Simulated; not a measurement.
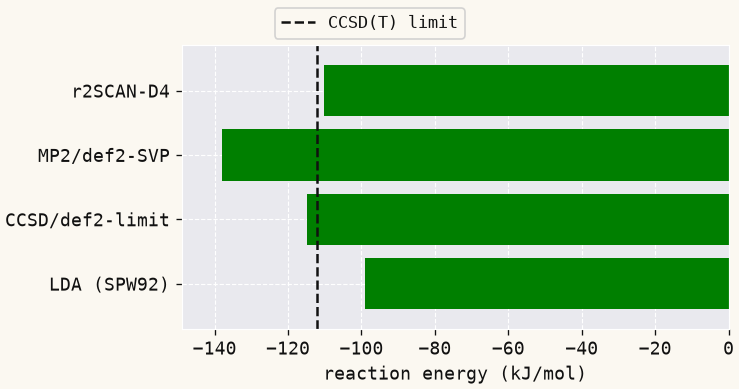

Electronic reaction energy of KF ([F][K]) + HI (I) → KI ([K][I]) + HF (F) (SMILES in brackets) at several levels (functionals in def2-TZVPP unless a basis is named), isolated molecules at PBE0-D4 triple-zeta geometries, minima by their frequencies, no zero-point or thermal terms. The line is frozen-core CCSD(T) at the basis limit (MP2 extrapolated from triple and quadruple zeta, plus CCSD(T) less MP2 in a smaller set). The distance of MP2/def2-SVP to the limit includes basis error. Core potentials past Kr. The limit lies 9.3 kJ/mol from CCSD(T)/def2-TZVPP, so the line itself is uncertain by a part of that.

### What do zero-point energy and temperature add?

Zero-point change 9.4 kJ/mol; at 298.15 K and 1 bar the CCSD(T) limit plus thermal terms gives an enthalpy of reaction of −102.0 and a free energy of −101.7 kJ/mol (harmonic PBE0-D4 modes, ideal gas).

### Give the values.

```tsv
level	kJ/mol	less CCSD(T) limit
r2SCAN-D4	−110.1	2.0
MP2/def2-SVP	−138.0	−25.8
CCSD/def2-limit	−114.8	−2.6
LDA (SPW92)	−99.1	13.1
CCSD(T) limit	−112.2	0.0
```

Known limits of this run: no scalar relativity up to krypton; outer-core shells are correlated without core-valence functions, which makes the correlated values less sure; spin-orbit coupling is left out, and with I it can shift these values.
